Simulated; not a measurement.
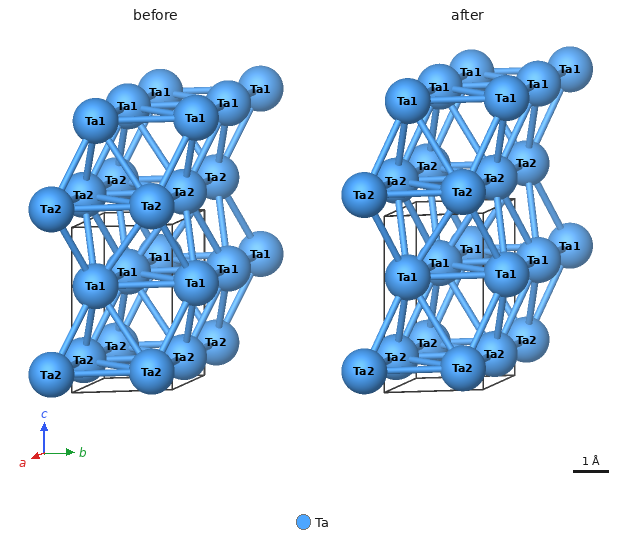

The structure of crystalline Ta (built on the hcp type) (coarse preliminary run) before (left) and after (right) a relaxation, at one scale.

The picture is a ball-and-stick view of the cell of the calculation, repeated 3 × 2 × 2 with one cell outlined, seen slightly off an axis.

Computed with DFT PBE, scalar-relativistic, plane waves, PAW.

Input file:
```yaml
crystal:
  lattice:
    - [2.9486675574, 0.0, 0.0]
    - [-1.4743337787, 2.5536210121, 0.0]
    - [0.0, 0.0, 4.8161570105]
  atoms:
    - { symbol: Ta, position: [0.3333333333, 0.6666666667, 0.75] }
    - { symbol: Ta, position: [0.6666666667, 0.3333333333, 0.25] }
basis:
  ecutwfc: 420
  ecutrho_ratio: 4
kpoints:
  mp_grid: { grid: [8, 8, 4] }
hamiltonian:
  xc: pbe
scf:
  occupations: { method: gaussian, width: 0.05 }
output:
  forces: true
  stress: true
  eigenvalues: true
relax:
  f_tol: 0.03
  max_steps: 60
  cell: { stress_tol: 0.6 }
```

Q: Summarise the run.

A: Over 3 accepted moves (4 points after the start) the energy falls by 59.3 meV per atom. All forces vanish by symmetry, so only the cell relaxes. The pressure goes from 5.73 to 0.02 GPa. The SCF was repeated once at an unchanged geometry on a basis and grid sized afresh for the cell, which shifted the energy by 0.4 meV per atom at most. The atoms keep their places relative to the cell (all moves are under 0.005 Å). The drawn cell changes as follows: a = b 2.949 → 2.901 Å (−1.6 %), c 4.816 → 5.138 Å (+6.7 %); the volume changes by +3.3 %. Among the contacts that change: Ta1–Ta2 2.949 → 3.067 Å, Ta1–Ta1 2.949 → 2.901 Å. The space group stays P6_3/mmc (No. 194).

Run time: the PBE cell relaxation behind this (2 atoms in its input) took 5.5 s of wall time on 2 threads (processor not recorded). The program was a development build.
